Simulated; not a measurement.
# Mg on Cu(111): the work function

The potential energy of an electron, averaged over planes parallel to the surface, for a clean slab of Cu(111) and one with Mg on its upper face (PBE). Zero is each slab's Fermi level.

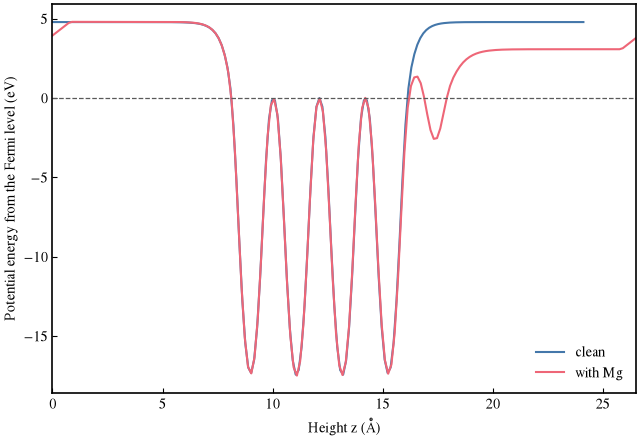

There is one Mg atom to 22.6 Å² of surface. Mg lowers the work function of the covered face from 4.79 to 3.07 eV; the bare lower face of the same slab stays at 4.80 eV. A drop means that the layer carries a dipole with its positive end outwards, of 0.21 e Å for each adsorbate. The slopes at the cell's edges are the counter-step of the dipole correction.

Values given without a source come from calculations.

What the underlying runs cost (PBE, cutoff 420 eV), all on 4 threads of Arm Neoverse V2, shared host:

| run | formula | atoms | k-mesh | wall time |
| --- | --- | --- | --- | --- |
| relaxation of atoms | Cu | 4 | 12×12×1 | 3.9 s |
| relaxation of atoms and DOS | MgCu16 | 17 | 6×6×1 | 2.2 min |
